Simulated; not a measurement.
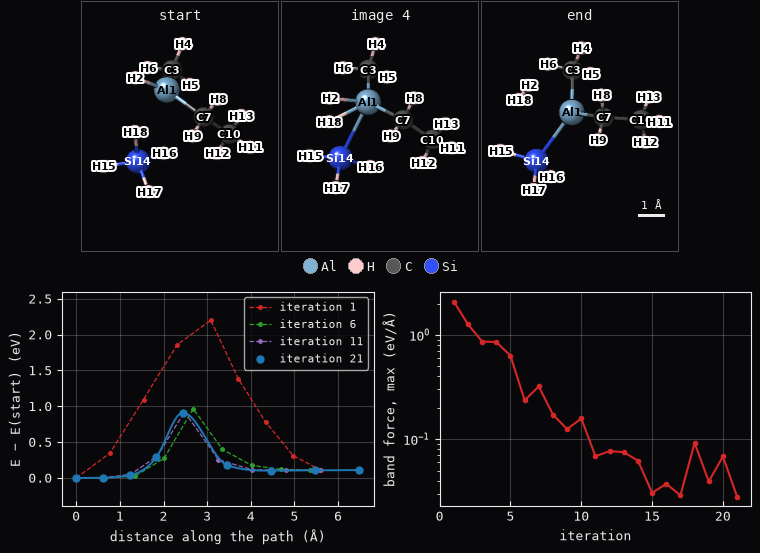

A nudged-elastic-band calculation for C₃H₁₃AlSi. Images are numbered from 0 (start) to 8 (end). The plot follows the band through its iterations. Style: ball-and-stick. Shown at a tilt.

Level of theory: RKS PBE-D4/6-31G*. Run with 7 movable images; climbing image; force threshold 0.03 eV/Å; iteration limit 60; starting path through a guess of the saddle point.

Judge this run.

The result is final at these settings. The band converged in 21 iterations. The largest component of the band force went from 2.1 to 0.028 eV/Å. The climbing image converged on the top of the path. Its vibrational analysis gives one imaginary mode (1010i cm⁻¹), as a transition state must have. The first iteration put the highest image at 2.20 eV. The energy climbs by 0.91 eV to image 4 and then falls by 0.80 eV, so the end point sits at +0.11 eV.

Cost: 4.2 min on 4 threads of Arm Neoverse V1, on a shared host, peak memory 0.18 GiB.
